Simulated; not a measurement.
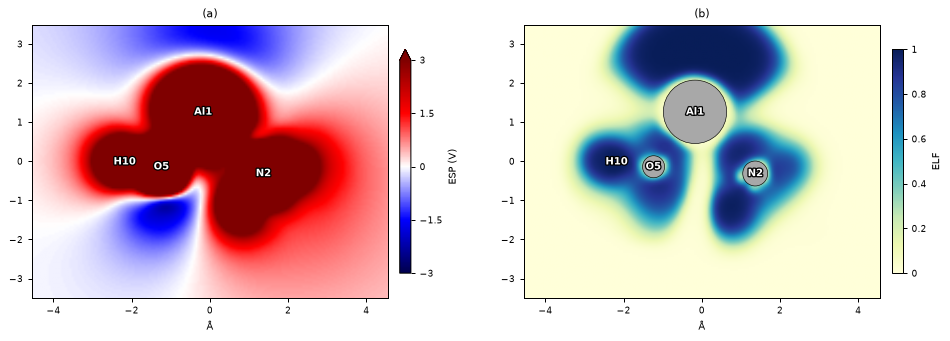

Figure 1: CH$_{6}$AlNO. (a) electrostatic potential; (b) ELF on the plane of atoms Al1, O5 and H10. Grey discs cover the atomic cores in the ELF map.

The product side of a reaction path; geometry: PBE0-D4/def2-TZVP.

Theory: RKS PBE0-D4/def2-TZVPP.

```xyz
10

Al   -1.3567   -1.1703   -0.7827
N     0.2131   -0.4339    0.5790
C     0.0796    0.9972    0.8637
H     0.3059   -0.9669    1.4364
O    -0.0908   -0.8807   -1.9695
H     1.0280   -0.6086   -0.0036
H     0.0313    1.5378   -0.0821
H     0.9108    1.3929    1.4524
H    -0.8525    1.1730    1.4032
H    -0.2688   -1.0405   -2.8967
```

### Interpret the plot.

The section cuts through Al, N, O and H sites. Al–O (1.76 Å): the ELF peaks at about 0.90 in the valence shell of O, 0.6 Å from its nucleus, and is about 0.50 at the midpoint. Al–N (2.20 Å): the ELF peaks at about 0.95 in the valence shell of N, 0.7 Å from its nucleus, and is about 0.70 at the midpoint. O–H (0.96 Å): the ELF climbs to about 1 towards the hydrogen, as it does in any bond to H (an ordinary covalent bond to hydrogen). The ELF also peaks beside O5, away from the bonds: lone-pair regions. Outside the dense part of the molecule the potential is most negative (−2.1 V) near O5.

Cost: a run of the PBE0-D4/def2-TZVPP calculation behind this (10 atoms in its input) needed 4.8 s (wall time) on 4 threads of Intel Xeon at 2.5 GHz. Command: `dft run in.yaml --threads 4 --pin off --events-out ev --progress --plain --max-ram 9574MiB`. The host was shared, so the time is rough. The program was a development build.
